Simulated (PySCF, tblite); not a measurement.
# C₇H₆Se₂, a complex of two parts: infrared bands, NMR shifts, interaction energy and core binding energies, part 2 of 4

tblite 0.8.0 and PySCF 2.14.0. Atoms count from 0, parts from 1. Earlier steps stand in the parts before.

### Step 5. Interaction energy: PBE0-D3(BJ)/def2-SVP

The job: settings as JSON, then the geometry in Å.

```
{"job": {"kind": "inter", "xc": "PBE0", "basis": "def2-SVP", "disp": "d3bj", "pairs": false}, "charge": 0, "multiplicity": 1, "parts": [{"atoms": "0-2", "charge": 0, "multiplicity": 1}, {"atoms": "3-14", "charge": 0, "multiplicity": 1}]}
Se     1.048198     1.413781    -0.385772
C      0.068333     0.188225    -0.985974
Se    -0.927815    -1.032466    -1.569130
C      3.392850    -0.487794    -2.498069
C      2.978674     0.572208    -3.287631
C      1.992136     0.382932    -4.240686
C      1.421418    -0.867907    -4.405478
C      1.836968    -1.928681    -3.617410
C      2.821484    -1.737998    -2.662443
H      4.162212    -0.339648    -1.754062
H      3.427995     1.546400    -3.159014
H      1.668993     1.210053    -4.856535
H      0.652731    -1.016131    -5.150115
H      1.392851    -2.905294    -3.747477
H      3.146321    -2.565105    -2.048237
```

Method: PBE0-D3(BJ)/def2-SVP interaction energy, counterpoise and uncorrected, gas phase.

The program printed:

```text
part 1, own basis, geometry of the cluster
coarse grid: 19848 points
cycle   1  E = -4839.9570986736  dE = -1.376e+00  |g| = 1.952e-01  |ddm| = 2.480e+00
cycle   2  E = -4839.9294116564  dE =  2.769e-02  |g| = 3.650e-01  |ddm| = 4.365e-01
cycle   3  E = -4839.9645456170  dE = -3.513e-02  |g| = 7.311e-02  |ddm| = 3.415e-01
cycle   4  E = -4839.9656017090  dE = -1.056e-03  |g| = 7.739e-03  |ddm| = 5.772e-02
cycle   5  E = -4839.9656113519  dE = -9.643e-06  |g| = 1.926e-03  |ddm| = 8.615e-03
final grid: 37360 points
cycle   6  E = -4839.9655889620  dE =  1.102e-06  |g| = 2.736e-03  |ddm| = 4.714e-03
cycle   7  E = -4839.9655804781  dE =  8.484e-06  |g| = 6.053e-03  |ddm| = 7.405e-03
cycle   8  E = -4839.9655908729  dE = -1.039e-05  |g| = 7.446e-04  |ddm| = 5.359e-03
cycle   9  E = -4839.9655909412  dE = -6.822e-08  |g| = 2.393e-05  |ddm| = 5.203e-04
cycle  10  E = -4839.9655909413  dE = -1.764e-10  |g| = 6.823e-06  |ddm| = 4.039e-05
converged SCF energy = -4839.9655909413

part 2, own basis, geometry of the cluster
coarse grid: 10240 points
cycle   1  E = -231.7377314352  dE =  9.499e-01  |g| = 3.048e-01  |ddm| = 4.367e+00
cycle   2  E = -231.7404788139  dE = -2.747e-03  |g| = 3.062e-01  |ddm| = 8.766e-01
cycle   3  E = -231.7660650911  dE = -2.559e-02  |g| = 1.536e-02  |ddm| = 3.694e-01
cycle   4  E = -231.7661133487  dE = -4.826e-05  |g| = 4.058e-03  |ddm| = 3.369e-02
cycle   5  E = -231.7661174073  dE = -4.059e-06  |g| = 5.424e-04  |ddm| = 5.899e-03
final grid: 99480 points
cycle   6  E = -231.8009137052  dE = -1.835e-05  |g| = 6.246e-03  |ddm| = 2.659e-02
cycle   7  E = -231.8009129918  dE =  7.134e-07  |g| = 6.603e-03  |ddm| = 1.518e-02
cycle   8  E = -231.8009248084  dE = -1.182e-05  |g| = 6.562e-04  |ddm| = 7.792e-03
cycle   9  E = -231.8009249158  dE = -1.075e-07  |g| = 2.555e-04  |ddm| = 1.002e-03
cycle  10  E = -231.8009249349  dE = -1.904e-08  |g| = 1.422e-05  |ddm| = 3.128e-04
cycle  11  E = -231.8009249349  dE = -3.473e-11  |g| = 7.946e-06  |ddm| = 2.352e-05
converged SCF energy = -231.8009249349

part 1, own basis, relaxed alone
coarse grid: 19848 points
cycle   1  E = -4839.9569398195  dE = -1.380e+00  |g| = 1.971e-01  |ddm| = 2.478e+00
cycle   2  E = -4839.9279238787  dE =  2.902e-02  |g| = 3.727e-01  |ddm| = 4.440e-01
cycle   3  E = -4839.9646524598  dE = -3.673e-02  |g| = 7.251e-02  |ddm| = 3.468e-01
cycle   4  E = -4839.9656778463  dE = -1.025e-03  |g| = 7.787e-03  |ddm| = 5.703e-02
cycle   5  E = -4839.9656876555  dE = -9.809e-06  |g| = 1.929e-03  |ddm| = 8.646e-03
final grid: 37360 points
cycle   6  E = -4839.9656620506  dE =  1.120e-06  |g| = 2.749e-03  |ddm| = 4.727e-03
cycle   7  E = -4839.9656534092  dE =  8.641e-06  |g| = 6.103e-03  |ddm| = 7.456e-03
cycle   8  E = -4839.9656639849  dE = -1.058e-05  |g| = 7.457e-04  |ddm| = 5.396e-03
cycle   9  E = -4839.9656640530  dE = -6.814e-08  |g| = 2.367e-05  |ddm| = 5.201e-04
cycle  10  E = -4839.9656640532  dE = -1.764e-10  |g| = 1.376e-06  |ddm| = 3.738e-05
converged SCF energy = -4839.9656640532

part 2, own basis, relaxed alone
coarse grid: 10240 points
cycle   1  E = -231.7375474555  dE =  9.517e-01  |g| = 3.051e-01  |ddm| = 4.361e+00
cycle   2  E = -231.7402839849  dE = -2.737e-03  |g| = 3.065e-01  |ddm| = 8.765e-01
cycle   3  E = -231.7659338964  dE = -2.565e-02  |g| = 1.535e-02  |ddm| = 3.695e-01
cycle   4  E = -231.7659821045  dE = -4.821e-05  |g| = 4.036e-03  |ddm| = 3.359e-02
cycle   5  E = -231.7659861851  dE = -4.081e-06  |g| = 2.061e-04  |ddm| = 5.805e-03
final grid: 99480 points
cycle   6  E = -231.8008840427  dE = -2.091e-05  |g| = 6.205e-03  |ddm| = 3.855e-02
cycle   7  E = -231.8008838452  dE =  1.976e-07  |g| = 6.436e-03  |ddm| = 1.527e-02
cycle   8  E = -231.8008950867  dE = -1.124e-05  |g| = 2.945e-04  |ddm| = 7.500e-03
cycle   9  E = -231.8008950989  dE = -1.225e-08  |g| = 1.914e-04  |ddm| = 5.434e-04
cycle  10  E = -231.8008951095  dE = -1.061e-08  |g| = 2.812e-05  |ddm| = 2.444e-04
cycle  11  E = -231.8008951097  dE = -1.955e-10  |g| = 1.077e-05  |ddm| = 3.997e-05
converged SCF energy = -231.8008951097

cluster
final grid: 136840 points
cycle   1  E = -5071.7637063293  dE = -1.828e-03  |g| = 2.620e-02  |ddm| = 3.006e-01
cycle   2  E = -5071.7629273942  dE =  7.789e-04  |g| = 5.898e-02  |ddm| = 8.473e-02
cycle   3  E = -5071.7639058615  dE = -9.785e-04  |g| = 6.452e-03  |ddm| = 5.516e-02
cycle   4  E = -5071.7639152997  dE = -9.438e-06  |g| = 8.479e-04  |ddm| = 7.535e-03
cycle   5  E = -5071.7639152381  dE =  6.158e-08  |g| = 9.387e-04  |ddm| = 2.509e-03
cycle   6  E = -5071.7639155295  dE = -2.914e-07  |g| = 2.632e-04  |ddm| = 1.613e-03
cycle   7  E = -5071.7639155525  dE = -2.303e-08  |g| = 6.475e-05  |ddm| = 4.286e-04
cycle   8  E = -5071.7639155537  dE = -1.151e-09  |g| = 2.140e-05  |ddm| = 1.002e-04
cycle   9  E = -5071.7639155538  dE = -1.337e-10  |g| = 5.284e-06  |ddm| = 3.293e-05
converged SCF energy = -5071.7639155538

part 1 in the basis of the cluster
final grid: 136840 points
cycle   1  E = -4839.9664154545  dE = -8.280e-04  |g| = 3.198e-03  |ddm| = 2.426e-01
cycle   2  E = -4839.9664214250  dE = -5.970e-06  |g| = 2.620e-03  |ddm| = 1.547e-02
cycle   3  E = -4839.9664218965  dE = -4.716e-07  |g| = 2.257e-03  |ddm| = 3.988e-03
cycle   4  E = -4839.9664232904  dE = -1.394e-06  |g| = 5.567e-04  |ddm| = 2.254e-03
cycle   5  E = -4839.9664233416  dE = -5.125e-08  |g| = 2.723e-05  |ddm| = 4.670e-04
cycle   6  E = -4839.9664233419  dE = -2.556e-10  |g| = 2.245e-06  |ddm| = 5.579e-05
converged SCF energy = -4839.9664233419

part 2 in the basis of the cluster
final grid: 136840 points
cycle   1  E = -231.8015844434  dE = -6.573e-04  |g| = 2.730e-03  |ddm| = 1.002e-01
cycle   2  E = -231.8015891926  dE = -4.749e-06  |g| = 1.475e-03  |ddm| = 7.643e-03
cycle   3  E = -231.8015897286  dE = -5.359e-07  |g| = 6.127e-04  |ddm| = 2.486e-03
cycle   4  E = -231.8015898294  dE = -1.008e-07  |g| = 1.058e-04  |ddm| = 8.133e-04
cycle   5  E = -231.8015898319  dE = -2.559e-09  |g| = 3.255e-05  |ddm| = 1.633e-04
cycle   6  E = -231.8015898322  dE = -2.767e-10  |g| = 8.203e-06  |ddm| = 4.358e-05
converged SCF energy = -231.8015898322

Interaction energy (kcal/mol)
  counterpoise       -1.466
  uncorrected        -2.407
  dispersion part    -4.037
  deformation         0.027
  binding            -1.439

Decomposition of the uncorrected value (kcal/mol)
  electrostatic      -1.505
  Pauli               4.415
  orbital            -1.278
  dispersion         -4.037

Charge of each part in the cluster: -0.006 0.006
```

It took 66 s on 1 thread of Intel Xeon 6975P-C, shared host; peak memory 0.65 GiB.

Contacts at this geometry (a selection, picked against the atoms' radii; other short pairs can be missing):

| atoms | distance (Å) | kind (by distance and angle) | angle (°) |
| --- | --- | --- | --- |
| Se2···C7 | 3.56 | at van der Waals distance | – |

The decomposition goes in steps from the parts' own densities: electrostatics between them unchanged, then the rise on making their orbitals orthogonal (called Pauli here; it holds the exchange-correlation between the parts too, so it can be small or negative at long range), then orbital relaxation, then the dispersion term. Charges of the parts share the cluster's density out in proportion to the parts' own densities.

The SCF energies in the log hold no dispersion term; the tabulated energies do.

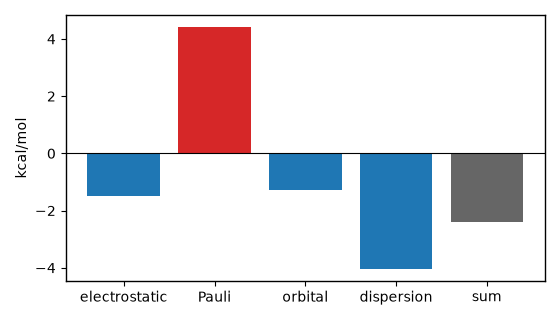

The terms of the uncorrected interaction energy.

The parts:

| part | SMILES | deformation (kcal/mol) | HOMO alone (eV) | charge in the cluster (e) |
| --- | --- | --- | --- | --- |
| 1 | [Se]=C=[Se] | 0.05 | -7.21 | -0.006 |
| 2 | c1ccccc1 | -0.02 | -7.29 | 0.006 |

A deformation below zero shows that the part was relaxed at another level.

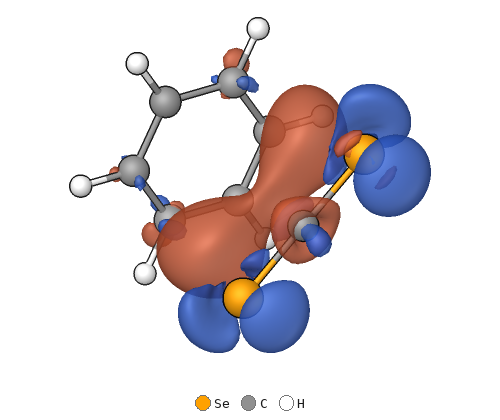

Density of the cluster less that of its parts, at ±0.002 e/Å³ (gain blue, loss red).

### Step 6. Core holes by ΔSCF: SCAN, X2C

The job, as its differences from that of step 5:

```diff
@@ -1,2 +1,2 @@
-{"job": {"kind": "inter", "xc": "PBE0", "basis": "def2-SVP", "disp": "d3bj", "pairs": false}, "charge": 0, "multiplicity": 1, "parts": [{"atoms": "0-2", "charge": 0, "multiplicity": 1}, {"atoms": "3-14", "charge": 0, "multiplicity": 1}]}
+{"job": {"kind": "xps", "holes": 3}, "charge": 0, "multiplicity": 1, "parts": [{"atoms": "0-2", "charge": 0, "multiplicity": 1}, {"atoms": "3-14", "charge": 0, "multiplicity": 1}]}
 Se     1.048198     1.413781    -0.385772
```

Level: delta-SCF UKS SCAN, pcX-2 on the ionised atom, pcseg-1 elsewhere, spin-free X2C.

The program printed:

```text
ground state, core basis on atom 1 (C), 213 functions
  cycle   1  E = -5117.08556332  |g| = 4.51e-01
  cycle   2  E = -5117.05864187  |g| = 5.60e-01
  cycle   3  E = -5117.14350725  |g| = 1.10e-01
  cycle   4  E = -5117.14403459  |g| = 1.01e-01
  cycle   5  E = -5117.14685001  |g| = 1.37e-02
  cycle   6  E = -5117.14673680  |g| = 2.07e-02
  cycle   7  E = -5117.14691441  |g| = 1.93e-03
  cycle   8  E = -5117.14691145  |g| = 7.24e-04
  cycle   9  E = -5117.14691754  |g| = 4.13e-04
  E(ground) = -5117.17714867 Eh
hole in C 1s of atom 1
  cycle   1  E = -5105.78633106  |g| = 1.53e+00
  cycle   2  E = -5101.42646782  |g| = 2.78e+00
  cycle   3  E = -5102.34440466  |g| = 1.66e+00
  cycle   4  E = -5103.70243847  |g| = 1.28e+00
  cycle   5  E = -5106.32574968  |g| = 3.68e-01
  cycle   6  E = -5106.36831274  |g| = 2.27e-01
  cycle   7  E = -5106.36088702  |g| = 2.36e-01
  cycle   8  E = -5106.37136597  |g| = 2.06e-01
  cycle   9  E = -5106.40631280  |g| = 4.68e-02
  cycle  10  E = -5106.19702263  |g| = 4.18e-01
  cycle  11  E = -5106.34362827  |g| = 2.40e-01
  cycle  12  E = -5106.39219575  |g| = 1.18e-01
  cycle  13  E = -5106.40765618  |g| = 2.27e-02
  cycle  14  E = -5106.40676332  |g| = 3.77e-02
  cycle  15  E = -5106.40819736  |g| = 8.19e-03
  cycle  16  E = -5106.40805428  |g| = 1.37e-02
  cycle  17  E = -5106.40826927  |g| = 2.25e-03
  cycle  18  E = -5106.40826818  |g| = 2.24e-03
  cycle  19  E = -5106.40827066  |g| = 8.73e-04
  cycle  20  E = -5106.40827506  |g| = 9.75e-04
  cycle  21  E = -5106.40827435  |g| = 3.54e-04
  E(ion) = -5106.43737549 Eh   <S^2> = 1.0030   hole on atom = 1.000   binding energy = 292.244 eV
ground state, core basis on atom 6 (C), 213 functions
  cycle   1  E = -5117.14101200  |g| = 5.81e-02
  cycle   2  E = -5117.14095176  |g| = 2.61e-02
  cycle   3  E = -5117.14091482  |g| = 2.80e-02
  cycle   4  E = -5117.14107597  |g| = 1.05e-02
  cycle   5  E = -5117.14111400  |g| = 2.73e-03
  cycle   6  E = -5117.14111825  |g| = 1.30e-03
  cycle   7  E = -5117.14111615  |g| = 3.91e-04
  E(ground) = -5117.17133825 Eh
hole in C 1s of atom 6
  cycle   1  E = -5105.89412694  |g| = 1.52e+00
  cycle   2  E = -5103.99405695  |g| = 2.22e+00
  cycle   3  E = -5106.21688592  |g| = 6.32e-01
  cycle   4  E = -5106.08851417  |g| = 7.21e-01
  cycle   5  E = -5106.39726879  |g| = 3.25e-01
  cycle   6  E = -5106.47175912  |g| = 1.27e-01
  cycle   7  E = -5106.48103047  |g| = 4.91e-02
  cycle   8  E = -5106.48239033  |g| = 1.73e-02
  cycle   9  E = -5106.48260079  |g| = 7.10e-03
  cycle  10  E = -5106.48267289  |g| = 6.17e-03
  cycle  11  E = -5106.48276015  |g| = 5.32e-03
  cycle  12  E = -5106.48284935  |g| = 4.87e-03
  cycle  13  E = -5106.48296295  |g| = 4.53e-03
  cycle  14  E = -5106.48304326  |g| = 3.20e-03
  cycle  15  E = -5106.48305222  |g| = 1.31e-03
  cycle  16  E = -5106.48305497  |g| = 1.09e-03
  cycle  17  E = -5106.48305567  |g| = 9.83e-04
  cycle  18  E = -5106.48305422  |g| = 2.90e-04
  E(ion) = -5106.51223425 Eh   <S^2> = 0.8245   hole on atom = 1.000   binding energy = 290.049 eV
ground state, core basis on atom 7 (C), 213 functions
  cycle   1  E = -5117.14083274  |g| = 6.14e-02
  cycle   2  E = -5117.14053312  |g| = 4.43e-02
  cycle   3  E = -5117.14072223  |g| = 3.23e-02
  cycle   4  E = -5117.14081755  |g| = 2.30e-02
  cycle   5  E = -5117.14102465  |g| = 3.52e-03
  cycle   6  E = -5117.14101962  |g| = 7.93e-04
  cycle   7  E = -5117.14102601  |g| = 6.25e-04
  cycle   8  E = -5117.14102271  |g| = 1.41e-04
  E(ground) = -5117.17132591 Eh
hole in C 1s of atom 7
  cycle   1  E = -5105.89404955  |g| = 1.52e+00
  cycle   2  E = -5103.94077793  |g| = 2.25e+00
  cycle   3  E = -5106.18392648  |g| = 6.62e-01
  cycle   4  E = -5106.01343472  |g| = 7.74e-01
  cycle   5  E = -5106.40514155  |g| = 3.15e-01
  cycle   6  E = -5106.46947849  |g| = 1.46e-01
  cycle   7  E = -5106.47914033  |g| = 7.21e-02
  cycle   8  E = -5106.48182506  |g| = 2.98e-02
  cycle   9  E = -5106.48230331  |g| = 1.49e-02
  cycle  10  E = -5106.48249556  |g| = 6.08e-03
  cycle  11  E = -5106.48260830  |g| = 5.69e-03
  cycle  12  E = -5106.48272616  |g| = 5.07e-03
  cycle  13  E = -5106.48288664  |g| = 4.39e-03
  cycle  14  E = -5106.48295769  |g| = 3.13e-03
  cycle  15  E = -5106.48296225  |g| = 1.36e-03
  cycle  16  E = -5106.48296627  |g| = 1.18e-03
  cycle  17  E = -5106.48297108  |g| = 9.20e-04
  cycle  18  E = -5106.48296926  |g| = 3.24e-04
  E(ion) = -5106.51217061 Eh   <S^2> = 0.8288   hole on atom = 1.000   binding energy = 290.050 eV

== part 1 alone, relaxed ==
ground state, core basis on atom 1 (C), 99 functions
  cycle   1  E = -4884.97764549  |g| = 1.41e-01
  cycle   2  E = -4884.97077743  |g| = 2.18e-01
  cycle   3  E = -4884.97944880  |g| = 1.18e-01
  cycle   4  E = -4884.98336458  |g| = 1.39e-02
  cycle   5  E = -4884.98341586  |g| = 8.64e-04
  cycle   6  E = -4884.98343074  |g| = 2.55e-04
  E(ground) = -4885.00105470 Eh
hole in C 1s of atom 1
  cycle   1  E = -4873.61494046  |g| = 1.52e+00
  cycle   2  E = -4871.75289569  |g| = 2.42e+00
  cycle   3  E = -4873.99171727  |g| = 6.93e-01
  cycle   4  E = -4874.14278314  |g| = 4.16e-01
  cycle   5  E = -4874.22644631  |g| = 3.47e-02
  cycle   6  E = -4874.22023521  |g| = 9.36e-02
  cycle   7  E = -4874.22692820  |g| = 1.77e-02
  cycle   8  E = -4874.22721461  |g| = 3.72e-03
  cycle   9  E = -4874.22724424  |g| = 2.09e-03
  cycle  10  E = -4874.22724818  |g| = 2.51e-04
  E(ion) = -4874.24430802 Eh   <S^2> = 0.8294   hole on atom = 1.000   binding energy = 292.706 eV

== part 2 alone, relaxed ==
ground state, core basis on atom 3 (C), 145 functions
  cycle   1  E = -232.12965113  |g| = 4.46e-01
  cycle   2  E = -232.10224811  |g| = 5.55e-01
  cycle   3  E = -232.18745547  |g| = 3.83e-02
  cycle   4  E = -232.18767619  |g| = 2.09e-02
  cycle   5  E = -232.18771766  |g| = 1.73e-02
  cycle   6  E = -232.18780814  |g| = 1.07e-03
  cycle   7  E = -232.18780756  |g| = 1.03e-03
  cycle   8  E = -232.18780910  |g| = 4.44e-05
  E(ground) = -232.19766163 Eh
hole in C 1s of atom 3
  cycle   1  E = -220.94046712  |g| = 1.52e+00
  cycle   2  E = -219.83617259  |g| = 2.03e+00
  cycle   3  E = -221.31092713  |g| = 6.02e-01
  cycle   4  E = -221.40015096  |g| = 4.44e-01
  cycle   5  E = -221.51964049  |g| = 9.22e-02
  cycle   6  E = -221.52306893  |g| = 3.07e-02
  cycle   7  E = -221.52358400  |g| = 1.07e-02
  cycle   8  E = -221.52371839  |g| = 6.52e-03
  cycle   9  E = -221.52380822  |g| = 5.85e-03
  cycle  10  E = -221.52391827  |g| = 5.08e-03
  cycle  11  E = -221.52401342  |g| = 4.68e-03
  cycle  12  E = -221.52417156  |g| = 2.51e-03
  cycle  13  E = -221.52417631  |g| = 1.12e-03
  cycle  14  E = -221.52418299  |g| = 5.57e-04
  cycle  15  E = -221.52418238  |g| = 4.75e-04
  E(ion) = -221.53258542 Eh   <S^2> = 0.8215   hole on atom = 1.000   binding energy = 290.212 eV
ground state, core basis on atom 4 (C), 145 functions
  cycle   1  E = -232.18753465  |g| = 6.06e-02
  cycle   2  E = -232.18733126  |g| = 3.91e-02
  cycle   3  E = -232.18751126  |g| = 2.75e-02
  cycle   4  E = -232.18769472  |g| = 4.87e-03
  cycle   5  E = -232.18770240  |g| = 7.39e-04
  cycle   6  E = -232.18770482  |g| = 2.37e-04
  E(ground) = -232.19768067 Eh
hole in C 1s of atom 4
  cycle   1  E = -220.94023360  |g| = 1.52e+00
  cycle   2  E = -219.83535102  |g| = 2.04e+00
  cycle   3  E = -221.31112058  |g| = 6.01e-01
  cycle   4  E = -221.39993846  |g| = 4.44e-01
  cycle   5  E = -221.51969323  |g| = 9.25e-02
  cycle   6  E = -221.52316594  |g| = 3.07e-02
  cycle   7  E = -221.52368323  |g| = 1.07e-02
  cycle   8  E = -221.52382634  |g| = 6.61e-03
  cycle   9  E = -221.52392465  |g| = 5.95e-03
  cycle  10  E = -221.52404186  |g| = 5.00e-03
  cycle  11  E = -221.52415317  |g| = 5.02e-03
  cycle  12  E = -221.52428353  |g| = 2.55e-03
  cycle  13  E = -221.52428822  |g| = 1.06e-03
  cycle  14  E = -221.52429175  |g| = 4.66e-04
  E(ion) = -221.53257945 Eh   <S^2> = 0.8229   hole on atom = 1.000   binding energy = 290.212 eV
```

Run time: 1.9 min. Hardware: 1 thread of Intel Xeon 6975P-C, shared host; peak memory 0.69 GiB.

The holes in one table. −ε is the ground-state orbital energy:

| hole | stands for | environment | ΔSCF (eV) | −ε (eV) | ⟨S²⟩ |
| --- | --- | --- | --- | --- | --- |
| C1s on C1 | C1 | carbon bonded to 2 Se | 292.24 (doubtful) | 276.7 | 1.003 |
| C1s on C6 | C6 | carbon bonded to 2 C, H | 290.05 | 273.7 | 0.825 |
| C1s on C7 | C7 | carbon bonded to 2 C, H | 290.05 | 273.7 | 0.829 |

Doubtful: the ion did not converge, its hole moved, or its ⟨S²⟩ is well above 0.75.

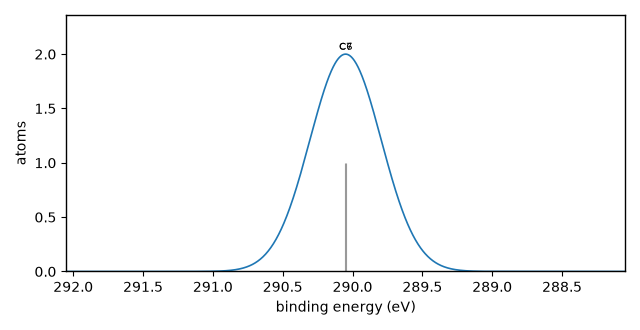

The C1s photoelectron lines, weighted by the number of atoms. Only 2 of the 7 C atoms are covered by sound results. Lines are broadened to a width of 0.60 eV (Gaussian).

What binding changes (parts relaxed alone, same level, their own basis):

| hole | alone (eV) | in the cluster | change (eV) |
| --- | --- | --- | --- |
| C1s on C6 | 290.21 | 290.05 | -0.16 |
| C1s on C7 | 290.21 | 290.05 | -0.16 |

(Part 2 of 4 ends here.)
